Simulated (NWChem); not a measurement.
**Single-point calculation of CH3K**

CH3K, computed with PKZB/6-31G**/LANL2DZ, RKS, core potentials lanl2dz ecp (NWChem 7.3.0).

The geometry comes from this level: PBE0-D4/def2-TZVP.

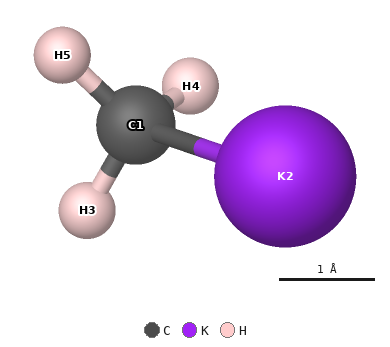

*The input geometry (ball-and-stick view, seen at a tilt; atoms are numbered from 1 in the order of the input). Sticks mark near contacts.*

Bond lengths as drawn: C–H 1.10 Å and C–K 2.68 Å.

**Input file**
```
start calc
title "CH3K PKZB"
memory 2200 mb

geometry noautosym nocenter noautoz
   load calc.xyz
end

basis "ao basis" cartesian
   * library 6-31G** except K
   K library "lanl2dz ecp"
end

ecp
   K library "lanl2dz ecp"
end

dft
   xc xpkzb99 cpkzb99
   mult 1
   grid xfine
   convergence energy 1e-06
   mulliken
   print low
end

task dft energy
```

**File calc.xyz**
```
5
CH3K PKZB
C     -0.241700     0.077100    -0.123300
K      2.067700    -0.765900     0.932700
H     -1.091400    -0.130700     0.540300
H     -0.452400    -0.413600    -1.082700
H     -0.232300     1.159400    -0.308300
```

Hardware: 1 thread of Intel Xeon (Sapphire Rapids), 64 GiB of memory available, shared host.

Run as:
```bash
nwchem calc.nw > calc.out
```

**The program's output**
```
Northwest Computational Chemistry Package (NWChem) 7.3.0
             --------------------------------------------------------

           Job information
           ---------------

    nwchem branch   = 7.3.0
    use scalapack   = T
    input           = calc.nw
    prefix          = calc.
    data base       = ./calc.db
    status          = startup
    nproc           =        1

           Memory information
           ------------------

    heap     =     72089598 doubles =      550.0 Mbytes
    stack    =     72089595 doubles =      550.0 Mbytes
    global   =    144179200 doubles =     1100.0 Mbytes (distinct from heap & stack)
    total    =    288358393 doubles =     2200.0 Mbytes
    verify   = yes
    hardfail = no

           Directory information
           ---------------------

  0 permanent = .
  0 scratch   = .

                                NWChem Input Module
                                -------------------

                                     CH3K PKZB
                                     ---------

 Scaling coordinates for geometry "geometry" by  1.889725989
 (inverse scale =  0.529177249)

                             Geometry "geometry" -> ""
                             -------------------------

 Output coordinates in angstroms (scale by  1.889725989 to convert to a.u.)

  No.       Tag          Charge          X              Y              Z
 ---- ---------------- ---------- -------------- -------------- --------------
    1 C                    6.0000    -0.24170000     0.07710000    -0.12330000
    2 K                   19.0000     2.06770000    -0.76590000     0.93270000
    3 H                    1.0000    -1.09140000    -0.13070000     0.54030000
    4 H                    1.0000    -0.45240000    -0.41360000    -1.08270000
    5 H                    1.0000    -0.23230000     1.15940000    -0.30830000

      Atomic Mass
      -----------

      C                 12.000000
      K                 38.963710
      H                  1.007825

 Effective nuclear repulsion energy (a.u.)      41.4119160961

            Nuclear Dipole moment (a.u.)
            ----------------------------
        X                 Y               Z
 ---------------- ---------------- ----------------
    68.1435191482   -25.4629238605    30.4827919766

            XYZ format geometry
            -------------------
     5
 geometry
 C                    -0.24170000     0.07710000    -0.12330000
 K                     2.06770000    -0.76590000     0.93270000
 H                    -1.09140000    -0.13070000     0.54030000
 H                    -0.45240000    -0.41360000    -1.08270000
 H                    -0.23230000     1.15940000    -0.30830000

 ==============================================================================
                                internuclear distances
 ------------------------------------------------------------------------------
       center one      |      center two      | atomic units |  angstroms
 ------------------------------------------------------------------------------
    2 K                |   1 C                |     5.05625  |     2.67565
    3 H                |   1 C                |     2.07486  |     1.09797
    4 H                |   1 C                |     2.07494  |     1.09801
    5 H                |   1 C                |     2.07499  |     1.09804
 ------------------------------------------------------------------------------
                         number of included internuclear distances:          4
 ==============================================================================

 ==============================================================================
                                 internuclear angles
 ------------------------------------------------------------------------------
        center 1       |       center 2       |       center 3       |  degrees
 ------------------------------------------------------------------------------
    2 K                |   1 C                |   3 H                |   111.70
    2 K                |   1 C                |   4 H                |   111.70
    2 K                |   1 C                |   5 H                |   111.69
    3 H                |   1 C                |   4 H                |   107.16
    3 H                |   1 C                |   5 H                |   107.16
    4 H                |   1 C                |   5 H                |   107.15
 ------------------------------------------------------------------------------
                            number of included internuclear angles:          6
 ==============================================================================

 **** WARNING Zero Coefficient **** on atom "               K"
 angular momentum value: 0  standard basis set name: "lanl2dz ecp"
 input line that generated warning:
   297:       0.0529000              0.0000000              0.9952157

 Summary of "ao basis" -> "" (cartesian)
 ------------------------------------------------------------------------------
       Tag                 Description            Shells   Functions and Types
 ---------------- ------------------------------  ------  ---------------------
 K                        lanl2dz ecp                6       12   3s3p
 *                          6-31G**                all atoms except K

                 ECP       "ecp basis" -> "" (cartesian)
                -----
  [basis functions not shown]

                                 NWChem DFT Module
                                 -----------------

                                     CH3K PKZB

                      Basis "ao basis" -> "ao basis" (cartesian)
                      -----
  [basis functions not shown]

 Summary of "ao basis" -> "ao basis" (cartesian)
 ------------------------------------------------------------------------------
       Tag                 Description            Shells   Functions and Types
 ---------------- ------------------------------  ------  ---------------------
 K                        lanl2dz ecp                6       12   3s3p
 C                          6-31G**                  6       15   3s2p1d
 H                          6-31G**                  3        5   2s1p

  Caching 1-el integrals
   Time after variat. SCF:      0.1

     ---------------------------------------------
      Total Density - Mulliken Population Analysis
     ---------------------------------------------

    Atom       Charge   Shell Charges
 -----------   ------   -------------------------------------------------------
    1 C    6     7.40   2.00  0.76  2.22  0.81  1.63 -0.01
    2 K    9     8.12   2.00  0.06  0.03  5.96  0.06  0.00
    3 H    1     0.83   0.47  0.34  0.02
    4 H    1     0.83   0.47  0.34  0.02
    5 H    1     0.83   0.47  0.34  0.02
   Time prior to 1st pass:      0.1

           Memory utilization after 1st SCF pass:
           Heap Space remaining (MW):       34.93            34927262
          Stack Space remaining (MW):       72.09            72089212

   convergence    iter        energy       DeltaE   RMS-Dens  Diis-err    time
 ---------------- ----- ----------------- --------- --------- ---------  ------
 d= 0,ls=0.0,diis     1    -67.8166405665 -9.25D+01  5.08D-02  3.46D-01     1.4
 d= 0,ls=0.0,diis     2    -67.0745160684  7.42D-01  4.97D-02  2.21D+00     2.4
 d= 0,ls=0.0,diis     3    -67.8493527801 -7.75D-01  1.04D-02  1.13D-01     3.5
 d= 0,ls=0.0,diis     4    -67.8786309808 -2.93D-02  4.65D-03  1.31D-03     4.7
 d= 0,ls=0.0,diis     5    -67.8779965435  6.34D-04  2.21D-03  4.17D-03     6.0
  Resetting Diis
 d= 0,ls=0.0,diis     6    -67.8792887133 -1.29D-03  1.68D-04  4.45D-05     7.2
 d= 0,ls=0.0,diis     7    -67.8792996608 -1.09D-05  4.81D-04  4.67D-06     8.5
 d= 0,ls=0.0,diis     8    -67.8792599038  3.98D-05  3.71D-04  1.58D-04     9.7
 d= 0,ls=0.0,diis     9    -67.8793009030 -4.10D-05  3.28D-05  6.31D-07    10.9
 d= 0,ls=0.0,diis    10    -67.8793011124 -2.09D-07  1.81D-06  1.36D-09    12.0

         Total DFT energy =      -67.879301112410
      One electron energy =     -148.953545931362
           Coulomb energy =       67.153304935221
    Exchange-Corr. energy =      -10.733858711020
 Nuclear repulsion energy =       24.654798594751

 Numeric. integr. density =       17.999999997164

     Total iterative time =     11.9s

     ---------------------------------------------
      Total Density - Mulliken Population Analysis
     ---------------------------------------------

    Atom       Charge   Shell Charges
 -----------   ------   -------------------------------------------------------
    1 C    6     6.73   1.99  0.64  1.96  0.77  1.35  0.01
    2 K    9     8.53   2.01  0.18  0.26  5.96  0.08  0.03
    3 H    1     0.92   0.52  0.38  0.01
    4 H    1     0.92   0.52  0.38  0.01
    5 H    1     0.92   0.52  0.38  0.01

     -------------------------------------------
      Total Density - Lowdin Population Analysis
     -------------------------------------------

    Atom       Charge   Shell Charges
 -----------   ------   -------------------------------------------------------
    1 C    6     6.72   1.98  0.36  1.77  0.41  1.74  0.46
    2 K    9     8.55   1.54  0.55  0.36  5.88  0.17  0.05
    3 H    1     0.91   0.49  0.39  0.04
    4 H    1     0.91   0.49  0.39  0.04
    5 H    1     0.91   0.49  0.39  0.04

 Task  times  cpu:       12.0s     wall:       12.0s
 Total times  cpu:       12.1s     wall:       12.1s
```

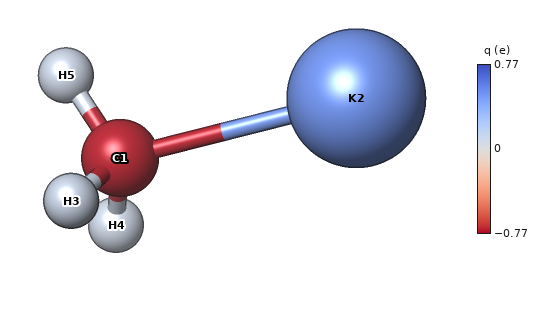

*Mulliken charges, as the colour of each atom (ball-and-stick view, seen at a tilt; atoms are numbered from 1 in the order of the input).*

By element: C −0.73, K +0.47 and H +0.08 e.

**Results in brief**

```csv
quantity,value
outcome,converged
total energy,−67.879301 hartree
wall time,13 s
peak memory,0.13 GiB
```
